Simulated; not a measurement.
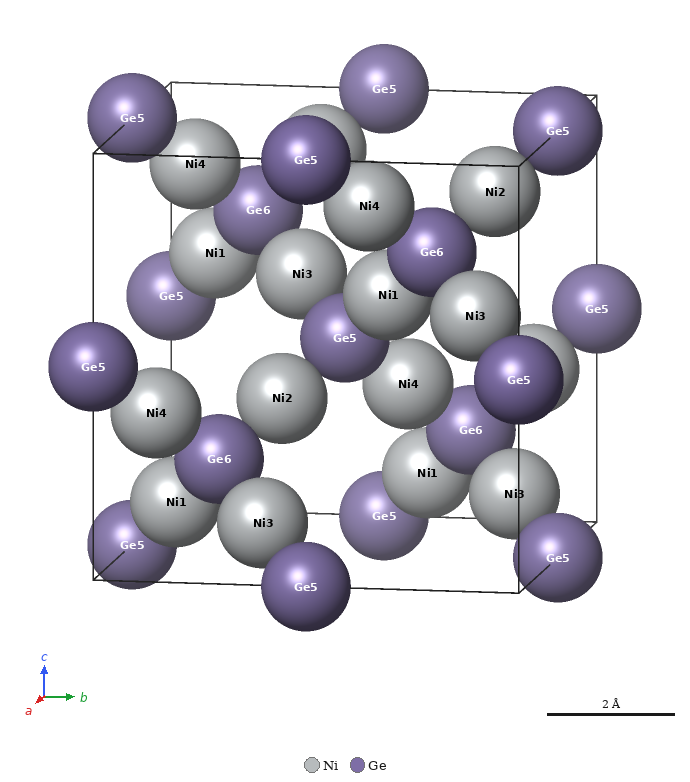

The structure as given in the input (spheres-only view of the cell 4 times as large as that of the calculation, set on its symmetry axes, seen slightly off an axis; atoms are numbered from 1 in the order of the input).

## Run report: Ni2Ge, single-point calculation (part 1 of 2)

The run: single-point calculation of Ni2Ge (Fd-3m, 6 atoms in the cell). Method and program: DFT r2SCAN, scalar-relativistic, plane waves, PAW, spin-polarised.

The structure was made by swapping elements on the sites of another compound; it need not be a known phase. It belongs to a series of runs on one base structure; here: beta-cristobalite type (Fd-3m, No. 227). Figures and captions count atoms from 1; the log counts them from 0 in places.

### The input
```yaml
crystal:
  lattice:
    - [0.0, 3.4271165255, 3.4271165255]
    - [3.4271165255, 0.0, 3.4271165255]
    - [3.4271165255, 3.4271165255, 0.0]
  atoms:
    - { symbol: Ni, position: [0.625, 0.625, 0.625], spin: 2.0 }
    - { symbol: Ni, position: [0.125, 0.625, 0.625], spin: 2.0 }
    - { symbol: Ni, position: [0.625, 0.625, 0.125], spin: 2.0 }
    - { symbol: Ni, position: [0.625, 0.125, 0.625], spin: 2.0 }
    - { symbol: Ge, position: [0.5, 0.5, 0.5] }
    - { symbol: Ge, position: [0.75, 0.75, 0.75] }
basis:
  ecutwfc: 500
kpoints:
  mp_grid: { grid: [4, 4, 4] }
hamiltonian:
  xc: r2scan
scf:
  occupations: { method: gaussian, width: 0.1 }
  lower_state_search: "off"
output:
  forces: true
  stress: true
  eigenvalues: true
  populations: true
magnetization:
  spin_polarized: true
```

Run on 1 thread of Arm Neoverse V2, 24 GiB of memory available, shared host.

Command:
```bash
dft run input.yaml --threads 1 --pin off --max-ram 3072MiB --backend cpu --events-out ev --progress --plain --runs-dir out
```

### The program's output
```
Engine: dft, aarch64-unknown-linux-gnu
Pseudopotentials: kind: paw
Pseudopotential: Ni, paw, valence charge 18, recommended cutoff 500 eV (meta_gga), Ni.paw
Pseudopotential: Ge, paw, valence charge 14, recommended cutoff 500 eV (meta_gga), Ge.paw
Functional definition: r2SCAN
  parameter k0 = 0.174
  parameter k1 = 0.065
  parameter a1 = 4.9479
  exchange = r2scan_x(k0 = k0, k1 = k1, a1 = a1)
  correlation = r2scan_c
Crystal: 6 atoms, lattice volume = 80.504 Å³
Basis set: ecut = 500 eV, 2085 PW (Γ), exchange–correlation on 144×144×144 points (64 copies of the dense FFT grid, shifted against one another)
Bands: 65, of which v1, the nominal top of the filled ones, is band 50 counted from 1 (49 counted from 0)
Symmetry: 48 space group operations
Space group: Fd-3m (ITA 227), of the structure as read, at distance tolerance 4.3e-5 Å
Magnetic group: BNS 227.128 (UNI 1630), of the structure as read, at distance tolerance 4.3e-5 Å
k-points: 8 of 64
Non-local potential: Ni, projectors of the file, l = 0: 3, l = 1: 2, l = 2: 3, l = 3: 1
Non-local potential: Ge, projectors of the file, l = 0: 2, l = 1: 2, l = 2: 3, l = 3: 1
PAW form: soft (Blöchl's): semilocal exchange-correlation on the pseudo side does not see the compensation charge
PAW frozen core: Ni, regenerated for the run's functional (the file was generated under x = pbe(κ = 0.804, μ = 0.2195149727645171), c = pbe(β = 0.06672455060314922))
PAW frozen core: Ge, regenerated for the run's functional (the file was generated under x = pbe(κ = 0.804, μ = 0.2195149727645171), c = pbe(β = 0.06672455060314922))
PAW one-centre angular grid: Ni, 590 points (default); XC on 160 Gauss nodes
PAW one-centre angular grid: Ge, 590 points (default); XC on 160 Gauss nodes
Initial density: superposition of atomic densities (chi_scale 0.1, normalization cell)
Starting moments: Σ|m| = 8 μB on 4 of 6 sites
Initial wavefunctions: pseudopotential atomic-orbital guess
Functional: x = r2scan, c = r2scan; τ floored in thin density (d = 2e-4 eV/Å³)
SCF iter   1: F=-31875.069800 eV  HF=-31904.584121 eV  |F-HF|=2.95e1  |Δ(HF+E_count)|=         —  Δρ=3.18e-1 (↑6.63e-2 ↓3.18e-1)  dr2=4.10e1  dr2_τ=4.46e-1  dr2_m=2.52e1  M=0.809 μB ∫|m|=0.866 μB  β_m=0.30  ethr=3.10e-3  ⟨swp⟩=6.2  Hψ=4582  notcnv=0  defer=7
preconditioner: auto → none  [metal: Δε(μ)=0.010 eV  Ē_g=23.330 eV  σ=0.100 eV  W_gap=0.06  n_scr=26 (ndim 8)  ℏωp=34.1 eV  f_vac=0.170  D(μ)=6.27/eV (n_scr^D=64)  sad-step TF]
SCF iter   2: F=-31897.193044 eV  HF=-31899.554208 eV  |F-HF|=2.36e0  |Δ(HF+E_count)|=    5.03e0  Δρ=2.20e-1 (↑1.32e-1 ↓2.20e-1)  dr2=9.61e0  dr2_τ=8.60e-2  dr2_m=2.24e1  M=1.294 μB ∫|m|=1.315 μB  β_m=0.36  ethr=3.10e-3  ⟨swp⟩=3.8  Hψ=2347  notcnv=0  defer=134
Mixer restart at iter 2: flushing history
spin-set hold released at iteration 2 (the charge has settled, or the pull on large starting moments outlasts its swing): the magnetisation degrees of freedom join the quasi-Newton model from the next iteration; the mixer history was flushed
SCF iter   3: F=-31900.185819 eV  HF=-31899.407892 eV  |F-HF|=7.78e-1  |Δ(HF+E_count)|=   1.46e-1  Δρ=1.20e-1 (↑1.20e-1 ↓1.08e-1)  dr2=9.45e-1  dr2_τ=3.27e-2  dr2_m=9.44e0  M=1.200 μB ∫|m|=1.223 μB  β_m=0.42  ethr=3.10e-3  ⟨swp⟩=3.4  Hψ=1816  notcnv=0  defer=130  κ⁻¹=1.0e0(r=1)
SCF iter   4: F=-31900.541563 eV  HF=-31900.279006 eV  |F-HF|=2.63e-1  |Δ(HF+E_count)|=   8.71e-1  Δρ=8.03e-2 (↑4.07e-2 ↓8.03e-2)  dr2=1.10e0  dr2_τ=1.55e-2  dr2_m=2.66e0  M=0.486 μB ∫|m|=0.640 μB  β_m=0.42  ethr=9.45e-4  ⟨swp⟩=3.1  Hψ=2166  notcnv=0  defer=130  κ⁻¹=3.5e-1(r=2)
SCF iter   5: F=-31901.131012 eV  HF=-31900.759440 eV  |F-HF|=3.72e-1  |Δ(HF+E_count)|=   4.80e-1  Δρ=1.10e-2 (↑1.10e-2 ↓8.34e-3)  dr2=7.70e-2  dr2_τ=2.05e-4  dr2_m=5.91e-2  M=0.222 μB ∫|m|=0.331 μB  β_m=0.30  ethr=9.45e-4  ⟨swp⟩=3.1  Hψ=1611  notcnv=0  defer=127  κ⁻¹=7.3e-3(r=3)
SCF iter   6: F=-31901.195904 eV  HF=-31901.051239 eV  |F-HF|=1.45e-1  |Δ(HF+E_count)|=   2.92e-1  Δρ=3.84e-3 (↑2.46e-3 ↓3.84e-3)  dr2=8.02e-3  dr2_τ=9.73e-5  dr2_m=4.11e-3  M=0.076 μB ∫|m|=0.194 μB  β_m=0.30  ethr=7.70e-5  ⟨swp⟩=2.0  Hψ=2031  notcnv=0  defer=127  κ⁻¹=1.2e-3(r=4)
SCF iter   7: F=-31901.205534 eV  HF=-31901.164662 eV  |F-HF|=4.09e-2  |Δ(HF+E_count)|=   1.13e-1  Δρ=2.08e-3 (↑2.08e-3 ↓1.87e-3)  dr2=1.92e-3  dr2_τ=1.30e-5  dr2_m=2.09e-3  M=0.033 μB ∫|m|=0.121 μB  β_m=0.42  ethr=8.02e-6  ⟨swp⟩=2.1  Hψ=1896  notcnv=0  defer=122  κ⁻¹=6.6e-5(r=5)
SCF iter   8: F=-31901.209736 eV  HF=-31901.208920 eV  |F-HF|=8.15e-4  |Δ(HF+E_count)|=   4.43e-2  Δρ=6.17e-4 (↑5.64e-4 ↓6.17e-4)  dr2=1.49e-4  dr2_τ=2.90e-6  dr2_m=1.98e-4  M=-0.016 μB ∫|m|=0.037 μB  β_m=0.42  ethr=1.92e-6  ⟨swp⟩=2.2  Hψ=1829  notcnv=0  defer=122  κ⁻¹=5.3e-6(r=6)
SCF iter   9: F=-31901.209912 eV  HF=-31901.209678 eV  |F-HF|=2.34e-4  |Δ(HF+E_count)|=   7.58e-4  Δρ=3.90e-4 (↑3.90e-4 ↓3.20e-4)  dr2=1.35e-5  dr2_τ=6.20e-7  dr2_m=8.61e-5  M=-0.007 μB ∫|m|=0.022 μB  β_m=0.60  ethr=1.49e-7  ⟨swp⟩=2.0  Hψ=1804  notcnv=0  defer=122  κ⁻¹=1.6e-6(r=7)
SCF iter  10: F=-31901.209983 eV  HF=-31901.209948 eV  |F-HF|=3.54e-5  |Δ(HF+E_count)|=   2.70e-4  Δρ=8.57e-5 (↑8.57e-5 ↓7.18e-5)  dr2=3.50e-6  dr2_τ=3.53e-8  dr2_m=2.18e-6  M=-0.005 μB ∫|m|=0.005 μB  β_m=1.18  ethr=1.35e-8  ⟨swp⟩=3.1  Hψ=2316  notcnv=0  defer=122  κ⁻¹=1.2e-7(r=8)
SCF iter  11: F=-31901.209991 eV  HF=-31901.209989 eV  |F-HF|=1.77e-6  |Δ(HF+E_count)|=   4.07e-5  Δρ=2.54e-5 (↑2.32e-5 ↓2.54e-5)  dr2=4.17e-7  dr2_τ=7.00e-9  dr2_m=1.50e-7  M=-0.001 μB ∫|m|=0.001 μB  β_m=0.30  ethr=3.50e-9  ⟨swp⟩=2.5  Hψ=1841  notcnv=0  defer=122  κ⁻¹=8.8e-8(r=8)
SCF iter  12: F=-31901.209991 eV  HF=-31901.209991 eV  |F-HF|=1.52e-7  |Δ(HF+E_count)|=   2.45e-6  Δρ=1.28e-5 (↑6.96e-6 ↓1.28e-5)  dr2=8.18e-8  dr2_τ=6.89e-10  dr2_m=2.69e-8  M=0.000 μB ∫|m|=0.000 μB  β_m=1.20  ethr=1.00e-10  ⟨swp⟩=13.2  Hψ=6522  notcnv=0  κ⁻¹=6.8e-9(r=8)
SCF iter  13: F=-31901.209991 eV  HF=-31901.209991 eV  |F-HF|=5.46e-8  |Δ(HF+E_count)|=   9.15e-8  Δρ=3.85e-6 (↑3.85e-6 ↓3.24e-6)  dr2=1.24e-8  dr2_τ=8.10e-11  dr2_m=6.59e-10  M=0.000 μB ∫|m|=0.000 μB  β_m=1.20  ethr=8.18e-11  ⟨swp⟩=4.9  Hψ=3868  notcnv=0  κ⁻¹=1.8e-7(r=8)
SCF iter  14: F=-31901.209991 eV  HF=-31901.209991 eV  |F-HF|=1.45e-7  |Δ(HF+E_count)|=   8.13e-8  Δρ=1.67e-6 (↑1.67e-6 ↓1.13e-6)  dr2=9.49e-10  dr2_τ=1.78e-11  dr2_m=9.02e-10  M=0.000 μB ∫|m|=0.000 μB  β_m=1.20  ethr=1.24e-11  ⟨swp⟩=4.9  Hψ=3759  notcnv=0  κ⁻¹=3.5e-7(r=8)
iter 15 did not close the SCF: its close was put off for a magnetic moment that had not settled (scf_convergence_deferred on its scf_iter line)
SCF iter  15: F=-31901.209991 eV  HF=-31901.209991 eV  |F-HF|=7.67e-8  |Δ(HF+E_count)|=   7.64e-8  Δρ=1.19e-6 (↑1.19e-6 ↓7.55e-7)  dr2=2.57e-10  dr2_τ=7.84e-12  dr2_m=5.75e-10  M=0.000 μB ∫|m|=0.000 μB  β_m=1.12  ethr=1.00e-12  ⟨swp⟩=4.1  Hψ=3110  notcnv=0  κ⁻¹=1.8e-8(r=8)
SCF iter  16: F=-31901.209991 eV  HF=-31901.209991 eV  |F-HF|=6.47e-9  |Δ(HF+E_count)|=   7.65e-8  Δρ=3.92e-7 (↑3.92e-7 ↓1.91e-7)  dr2=6.40e-11  dr2_τ=6.45e-13  dr2_m=4.20e-11  M=0.000 μB ∫|m|=0.000 μB  ethr=1.00e-12  ⟨swp⟩=2.1  Hψ=3576  notcnv=0
WARN: the starting moments were not kept: the SCF closed with an absolute magnetisation of 3.5e-5 μB, where they sum to 8 μB in size (4 sites). That is at most 0.1 of that sum. Measured as dr2_m measures the in/out step, that magnetisation stands 6.2e-10 eV from none, at or under the dr2_threshold of 1.0e-7 eV: it is no larger than a step whose dr2_m would equal this threshold. The system may hold no moment; this SCF shows only that its start led to no more than that. To try another start: raise the starting moments (crystal.atoms[].spin, magnetization.per_species, magnetization.initial_magnetization, or on a non-collinear deck that types none of these the spinor_matrix: blocks that start its atoms; where the total moment is fixed, keep their sum and leave initial_magnetization as it is; typed ones take the place of any that the run laid by itself, positive ones on a crystal's lanthanoids without a Hubbard term where scf.initial_density.shell_occupations: [] is typed) or, if the notice of its spin-set hold's release reads "site moments contracting" or "site moments show no strong build", lengthen the hold (scf.mixing.spin_hold: { on: { confirm: 4 } }). Each may lead to a state that holds a moment. A second SCF, from the converged charge density, with the starting moments and any scf.initial_density.shell_occupations laid on it anew, would have followed, and was not run: the deck does not ask for one (magnetization.retry_lost_moments is false, the default). To let it run, set magnetization.retry_lost_moments: true and run the deck again, where that key's refused combinations let it; where memory then withholds it, that run's warning says so.
SCF 1 converged in 16 iterations: F = -31901.209991 eV  dr2 = 6.40e-11
  greatest PAW one-centre occupation: 1.024 electrons in one spin orbital (limit 2), on the Ni atom at site 3 (counted from 0), in its partial waves of l = 1
```

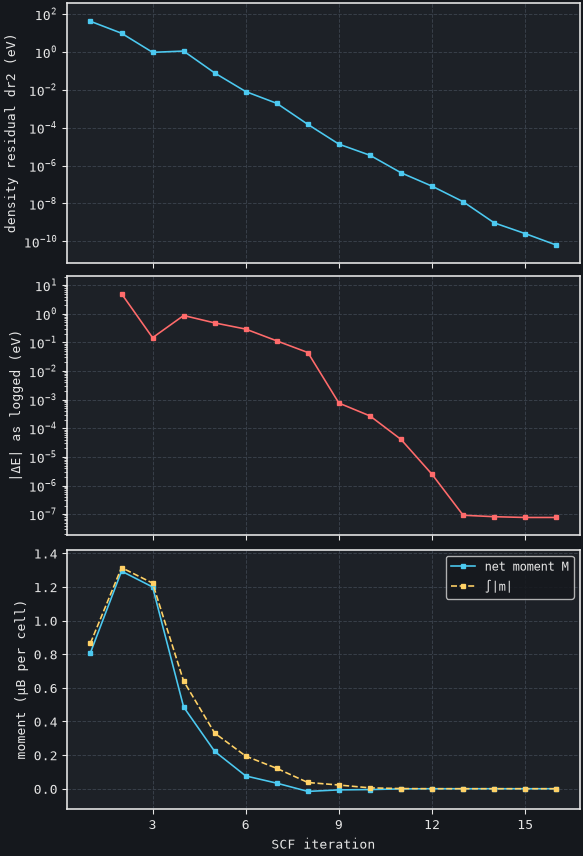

Convergence of the self-consistent field: density residual dr2, size of the energy change and magnetic moment against the SCF iteration. The residual falls almost steadily, with no more than small rises. The net moment goes from 0.8 to 0.0 μB per cell, and ∫|m| falls to zero.

The r2SCAN single point behind this (6 atoms in its input) took 30 s (wall time) on one thread of Arm Neoverse V2. The machine was shared, so the time is rough. The program was a development build.
